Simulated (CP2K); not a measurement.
**HF/STO-3G run of C2H3Br (vinyl bromide)**

What is the vertical electron affinity of C2H3Br (vinyl bromide) at HF/STO-3G? 

Program for the calculation: CP2K 2026.2.

1 further run of the same task is left out (set aside as unsound or not needed).

### Step 1. Starting point

C2H3Br has 6 atoms, charge 0, and is taken as a singlet. As SMILES, `C=CBr`. The coordinates come from a PBE0-D4/def2-TZVP relaxation.

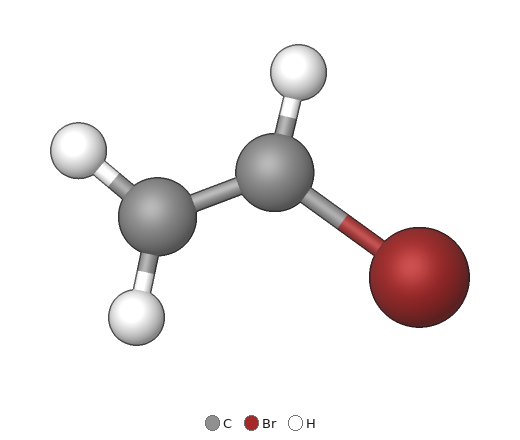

The structure, seen from a chosen angle (carbon grey, bromine red, hydrogen white).

### Step 2. The energy at HF/STO-3G

calc.inp

```
&GLOBAL
 PROJECT calc
 RUN_TYPE ENERGY
 PRINT_LEVEL MEDIUM
&END GLOBAL
&FORCE_EVAL
 METHOD QUICKSTEP
 &DFT
  BASIS_SET_FILE_NAME ./sto_3g.basis
  POTENTIAL_FILE_NAME POTENTIAL
  CHARGE 0
  MULTIPLICITY 1
  &QS
   METHOD GAPW
   EPS_DEFAULT 1.0E-10
  &END QS
  &MGRID
   CUTOFF 280
   REL_CUTOFF 50
   NGRIDS 4
  &END MGRID
  &POISSON
   PERIODIC NONE
   POISSON_SOLVER WAVELET
  &END POISSON
  &SCF
   SCF_GUESS ATOMIC
   EPS_SCF 1.0E-07
   MAX_SCF 100
   ADDED_MOS 10
   &DIAGONALIZATION
    ALGORITHM STANDARD
   &END DIAGONALIZATION
   &MIXING
    METHOD DIRECT_P_MIXING
    ALPHA 0.4
   &END MIXING
  &END SCF
  &XC
   &XC_FUNCTIONAL NONE
   &END XC_FUNCTIONAL
   &HF
    FRACTION 1
    &SCREENING
     EPS_SCHWARZ 1.0E-10
     SCREEN_ON_INITIAL_P F
    &END SCREENING
    &INTERACTION_POTENTIAL
     POTENTIAL_TYPE COULOMB
    &END INTERACTION_POTENTIAL
    &MEMORY
     MAX_MEMORY 1050
    &END MEMORY
   &END HF
  &END XC
  &PRINT
   &MOMENTS
    PERIODIC F
    REFERENCE COM
    MAX_MOMENT 1
   &END MOMENTS
   &MO ON
    ENERGIES T
    OCCUPATION_NUMBERS T
    NDIGITS 6
    &EACH
     QS_SCF 0
    &END EACH
    ADD_LAST NUMERIC
   &END MO
   &LOWDIN ON
   &END LOWDIN
   &HIRSHFELD OFF
   &END HIRSHFELD
  &END PRINT
 &END DFT
 &SUBSYS
  &CELL
   ABC [angstrom] 12.9 12.9 12.9
   PERIODIC NONE
  &END CELL
  &COORD
   SCALED T
   C    0.44810426   0.53340736   0.46555659
   C    0.52319031   0.51930969   0.53347519
   Br   0.58394225   0.38945698   0.56011628
   H    0.41605775   0.47055155   0.42010775
   H    0.41671434   0.61054302   0.45419147
   H    0.55664535   0.58061744   0.57989225
  &END COORD
  &KIND C
   BASIS_SET STO-3G
   POTENTIAL ALL
   LEBEDEV_GRID 194
   RADIAL_GRID 100
  &END KIND
  &KIND Br
   BASIS_SET STO-3G
   POTENTIAL ALL
   LEBEDEV_GRID 194
   RADIAL_GRID 100
  &END KIND
  &KIND H
   BASIS_SET STO-3G
   POTENTIAL ALL
   LEBEDEV_GRID 194
   RADIAL_GRID 100
  &END KIND
 &END SUBSYS
&END FORCE_EVAL
```

Command:

```
$ OMP_NUM_THREADS=1 cp2k.psmp calc.inp > calc.out
```

The log of the run:

```text
CP2K| version string:                                       CP2K version 2026.2
[...]
 GLOBAL| Method name                                                        CP2K
[...]
 GLOBAL| Run type                                                         ENERGY
[...]
 *** WARNING in qs_environment.F:2210 :: More added MOs requested than     ***
 *** available. The full set of unoccupied MOs will be used. Use           ***
 *** 'ADDED_MOS -1' to always use all available MOs and to get rid of this ***
[...]
 DFT| Spin restricted Kohn-Sham (RKS) calculation                            RKS
 DFT| Multiplicity                                                             1
[...]
 DFT| Charge                                                                   0
[...]
 QS| Method:                                                                GAPW
[...]
 QS| Density cutoff [a.u.]:                                                140.0
[...]
 QS| Relative density cutoff [a.u.]:                                        25.0
[...]
                             - Atoms:                                          6
[...]
                             - Spherical basis functions:                     31
[...]
 Number of electrons:                                                         50
[...]
     1 P_Mix/Diag. 0.40E+00    2.5     1.17390629     -2620.9266748803 -2.62E+03
[...]
    17 DIIS/Diag.  0.87E-07    1.3     0.00000003     -2621.1729024999 -4.55E-13
  *** SCF run converged in    17 steps ***
[...]
  Overlap energy of the core charge distribution:               0.00000982715608
  Self energy of the core charge distribution:               -753.58915496071211
  Core Hamiltonian energy:                                  -2055.47550106438302
  Hartree energy:                                             100.54078902177444
  Exchange-correlation energy:                                  0.00000000000000
  Hartree-Fock Exchange energy:                              -102.06001552287246
[...]
                     Mulliken Population Analysis
 #  Atom  Element  Kind  Atomic population                           Net charge
       1     C        1          6.125575                             -0.125575
       2     C        1          6.106848                             -0.106848
       3     Br       2         35.007748                             -0.007748
       4     H        3          0.921315                              0.078685
       5     H        3          0.924007                              0.075993
       6     H        3          0.914506                              0.085494
 # Total charge                             50.000000                 -0.000000
[...]
  Dipole moment [Debye]
    X= -0.6167928E+00 Y=  0.1211565E+01 Z= -0.2959961E+00  Total=      1.3913796
 ENERGY| Total FORCE_EVAL ( QS ) energy [hartree]          -2621.172902499915836
[...]
```

It took 25 s on 1 thread of Arm Neoverse V1, shared host; peak memory 0.85 GiB.

### Step 3. The doublet anion at the same level

gas.inp

```
&GLOBAL
 PROJECT gas
 RUN_TYPE ENERGY
 PRINT_LEVEL MEDIUM
&END GLOBAL
&FORCE_EVAL
 METHOD Quickstep
 &DFT
  BASIS_SET_FILE_NAME ./sto_3g.basis
  POTENTIAL_FILE_NAME POTENTIAL
  CHARGE -1
  MULTIPLICITY 2
  UKS T
  &QS
   METHOD GAPW
   EPS_DEFAULT 1.0E-10
  &END QS
  &MGRID
   CUTOFF 280
   REL_CUTOFF 50
   NGRIDS 4
  &END MGRID
  &POISSON
   PERIODIC NONE
   POISSON_SOLVER WAVELET
  &END POISSON
  &SCF
   SCF_GUESS ATOMIC
   EPS_SCF 1.0E-06
   MAX_SCF 30
   &OT ON
    MINIMIZER DIIS
    PRECONDITIONER FULL_ALL
   &END OT
   &OUTER_SCF
    EPS_SCF 1.0E-06
    MAX_SCF 5
   &END OUTER_SCF
  &END SCF
  &XC
   &XC_FUNCTIONAL NONE
   &END XC_FUNCTIONAL
   &HF
    FRACTION 1
    &SCREENING
     EPS_SCHWARZ 1.0E-10
     SCREEN_ON_INITIAL_P F
    &END SCREENING
    &INTERACTION_POTENTIAL
     POTENTIAL_TYPE COULOMB
    &END INTERACTION_POTENTIAL
    &MEMORY
     MAX_MEMORY 1050
    &END MEMORY
   &END HF
  &END XC
  &PRINT
   &MOMENTS
    PERIODIC F
    REFERENCE COM
    MAX_MOMENT 1
   &END MOMENTS
   &MO_CUBES
    NLUMO 5
    NHOMO -1
    WRITE_CUBE F
   &END MO_CUBES
   &LOWDIN ON
   &END LOWDIN
   &HIRSHFELD OFF
   &END HIRSHFELD
  &END PRINT
 &END DFT
 &SUBSYS
  &CELL
   ABC [angstrom] 12.9 12.9 12.9
   PERIODIC NONE
  &END CELL
  &COORD
   C     -0.550460     0.207600    -0.473000
   C      0.418150     0.025740     0.403150
   Br     1.201850    -1.649360     0.746820
   H     -0.963860    -0.603240    -1.059290
   H     -0.955390     1.202650    -0.619610
   H      0.849720     0.816610     1.001930
  &END COORD
  &TOPOLOGY
   &CENTER_COORDINATES
   &END CENTER_COORDINATES
  &END TOPOLOGY
  &KIND C
   BASIS_SET STO-3G
   POTENTIAL ALL
   LEBEDEV_GRID 194
   RADIAL_GRID 100
  &END KIND
  &KIND Br
   BASIS_SET STO-3G
   POTENTIAL ALL
   LEBEDEV_GRID 194
   RADIAL_GRID 100
  &END KIND
  &KIND H
   BASIS_SET STO-3G
   POTENTIAL ALL
   LEBEDEV_GRID 194
   RADIAL_GRID 100
  &END KIND
 &END SUBSYS
&END FORCE_EVAL
```

Command:

```
$ OMP_NUM_THREADS=1 cp2k.psmp gas.inp > gas.out
```

The log of the run:

```text
CP2K| version string:                                       CP2K version 2026.2
[...]
 GLOBAL| Method name                                                        CP2K
[...]
 GLOBAL| Run type                                                         ENERGY
[...]
 DFT| Spin unrestricted (spin-polarized) Kohn-Sham calculation               UKS
 DFT| Multiplicity                                                             2
[...]
 DFT| Charge                                                                  -1
[...]
 QS| Method:                                                                GAPW
[...]
 QS| Density cutoff [a.u.]:                                                140.0
[...]
 QS| Relative density cutoff [a.u.]:                                        25.0
[...]
                             - Atoms:                                          6
[...]
                             - Spherical basis functions:                     31
[...]
 Number of electrons:                                                         26
[...]
     1 OT DIIS     0.15E+00    2.7     0.34734033     -2573.8067415599 -2.57E+03
[...]
    18 OT DIIS     0.15E+00    1.8     0.00000076     -2620.9253257700  6.02E-10
  *** SCF run converged in    18 steps ***
[...]
  Overlap energy of the core charge distribution:               0.00000982715433
  Self energy of the core charge distribution:               -753.58915496071211
  Core Hamiltonian energy:                                  -2054.24598159748166
  Hartree energy:                                              99.75274992465341
  Exchange-correlation energy:                                  0.00000000000000
  Hartree-Fock Exchange energy:                              -102.62356026260733
[...]
                     Mulliken Population Analysis
 #  Atom  Element  Kind  Atomic population (alpha,beta) Net charge  Spin moment
       1     C        1         3.480395     2.821499    -0.301894     0.658895
       2     C        1         3.408001     2.860499    -0.268500     0.547502
       3     Br       2        17.616183    17.656183    -0.272365    -0.040000
       4     H        3         0.499029     0.555949    -0.054978    -0.056920
       5     H        3         0.500962     0.557628    -0.058590    -0.056666
       6     H        3         0.495431     0.548242    -0.043673    -0.052812
 # Total charge and spin       26.000000    25.000000    -1.000000     1.000000
[...]
  Dipole moment [Debye]
    X=  0.3012832E+01 Y= -0.3708838E+01 Z=  0.1973881E+01  Total=      5.1699948
[...]
 HOMO - LUMO gap [eV] :   17.673053
 ENERGY| Total FORCE_EVAL ( QS ) energy [hartree]          -2620.925325770023392
[...]
```

Run time: 88 s. Hardware: 1 thread of Arm Neoverse V1, shared host; peak memory 0.91 GiB.

### Step 4. Summary of results

At HF/STO-3G:

| quantity | value |
| --- | --- |
| singlet C2H3Br: total energy | -2621.17290 Eh |
| singlet C2H3Br: dipole moment | 1.39 D |
| singlet C2H3Br: HOMO energy | -7.82 eV |
| singlet C2H3Br: LUMO energy | 8.15 eV |
| singlet C2H3Br: HOMO–LUMO gap | 15.97 eV |
| doublet anion: total energy | -2620.92533 Eh |
| doublet anion: HOMO energy (highest over α and β) | 5.40 eV |
| doublet anion: LUMO energy (lowest over α and β) | 18.76 eV |
| doublet anion: ⟨S²⟩ | 0.758 |
| vertical electron affinity (to the doublet anion) | -6.737 eV |

What this shows: The anion lies 6.74 eV (155 kcal/mol) above the neutral: the electron isn't bound at this level, and such a value depends on the basis. Without diffuse functions anions come out too high. Hartree–Fock misses the correlation that binds many anions. In a minimal basis such a difference can be off by several eV, whatever the method. The HOMO (doublet anion) lies at positive energy, 5.40 eV: the electron is unbound at this level or held by a compact basis; values depend on the basis.
